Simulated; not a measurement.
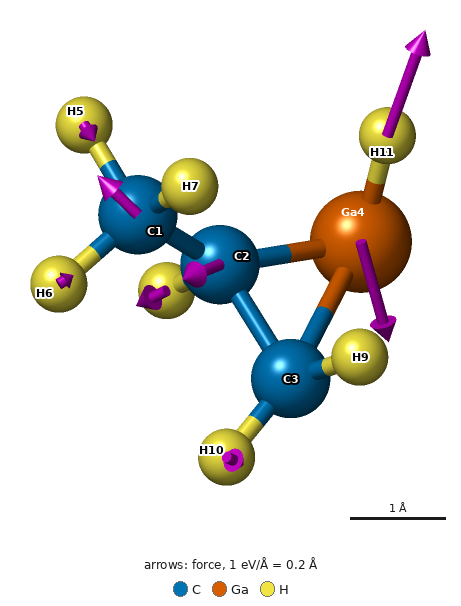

Starting geometry of C$_{3}$H$_{7}$Ga (coarse preliminary run) with the computed forces as purple arrows. A ball-and-stick model, seen at a tilt.

The start comes from a force field.

All numbers below come from an electronic-structure code, RKS PBE-D4/def2-SVP. (force threshold 0.03 eV/Å; at most 200 steps)

Is this structure relaxed? If not, where do the atoms go?

It isn't relaxed: the largest force vector, on an H atom, is 6.21 eV/Å. The final displacements have little in common with the starting forces (cosine between the two patterns 0.04). The atom that moves furthest after the best rigid fit is an H atom (1.22 Å). By element the largest moves are H 1.22 Å, Ga 0.57 Å, C 0.29 Å. Among the contacts that change: C–Ga 2.235 → 1.968 Å, Ga–H 1.322 → 1.552 Å, C–Ga 1.840 → 1.970 Å, C–C 1.491 → 1.567 Å. Among the angles between lasting bonds that change: C–Ga–H 89.8° → 161.3°, C–Ga–H 105.9° → 151.8°, Ga–C–H 154.4° → 124.8°. After 18 accepted moves (19 points after the start) the energy has fallen by 82.4 kcal/mol. Largest force component: 6.1 eV/Å at the start, 0.014 eV/Å at the end. The line search rejected the trial step at point 11 of the run, counted from 0. Cost: 22 s on 4 threads of Arm Neoverse V2, on a shared host.
